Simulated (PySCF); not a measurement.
**C6H6F2 (SMILES F[C@]12C=C[C@](F)(C1)C2): density, localisation and related maps**

The calculation's input:

```
{"job": {"kind": "uv", "xc": "CAM-B3LYP", "basis": "def2-SVPD", "nstates": 8, "ntriplets": 3}, "charge": 0, "multiplicity": 1}
F     -2.203832    -0.798985     0.231568
C     -0.948289    -0.325602     0.039530
C     -0.578854     0.223536    -1.331303
C      0.686858     0.586762    -1.157979
C      0.933416     0.214621     0.297472
F      2.157412     0.452374     0.829284
C      0.292534    -1.190179     0.356874
C     -0.350215     0.758393     0.964141
H     -1.226154     0.275358    -2.182396
H      1.400015     1.029154    -1.822643
H      0.282053    -1.628256     1.351218
H      0.603520    -1.917897    -0.388552
H     -0.428782     0.527300     2.023027
H     -0.620362     1.792949     0.767595
```

Run with:

```sh
OMP_NUM_THREADS=1 python probes_run.py task.json out
```

Geometry: GFN2-xTB.

All numbers below come from PySCF 2.14.0, CAM-B3LYP/def2-SVPD, SCF density, gas phase.

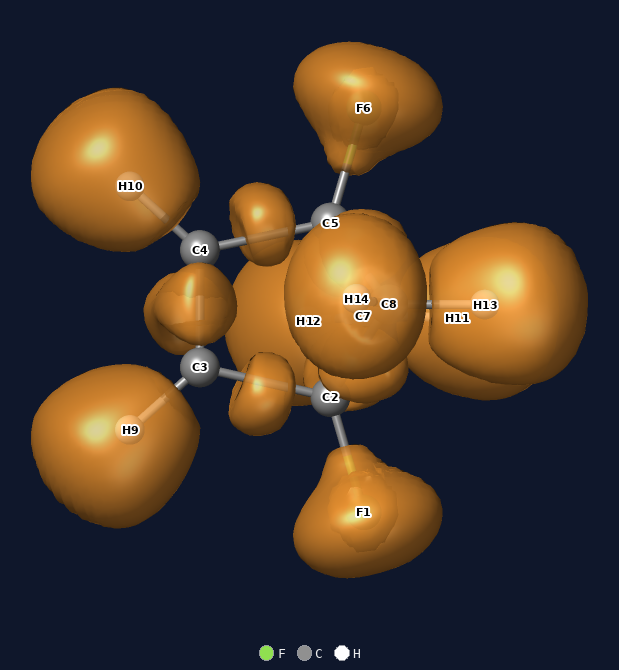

Figure 1. Isosurface of the electron localisation function at 0.75 (orange), seen across its widest extent. Only the valence region is drawn (cores and ρ < 0.01 e/Å³ removed).

> Identify the bonds, lone pairs and shells in this picture.

At this value the surface marks out seven regions between bonded C–C atoms (shared pairs), six regions around hydrogen nuclei and two regions on F in which the atom's valence shell and bonds are merged.


C–C (1.33 Å): the ELF peaks at about 0.95 between the atoms: a multiple bond. C–F (1.36 Å): the ELF peaks at about 0.85 between the atoms (a polar covalent bond).

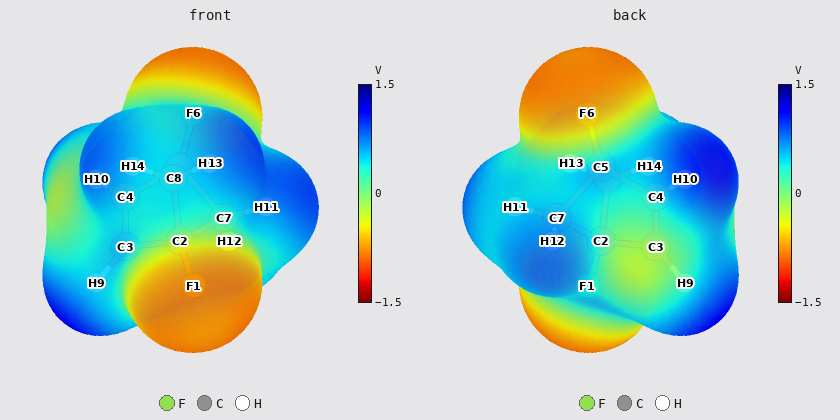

Figure 2. The electrostatic potential painted on the density surface at 0.002 e/bohr³, seen from the front and from behind; the colour scale runs from red (negative) to blue (positive).

> Where is the surface potential most negative and most positive?

The most negative region (about −0.8 V) lies over F1 and F6, the most positive (about +1.1 V) over H9 and H10.

> How polar is the molecule by this calculation?

Its dipole moment is 0.79 D.

Time and hardware: the TDDFT CAM-B3LYP/def2-SVPD run behind this (14 atoms in its input) took 42 s of wall time on one thread of Arm Neoverse V2, with a peak memory of 0.96 GiB. The host was shared with other jobs, which can slow a run.
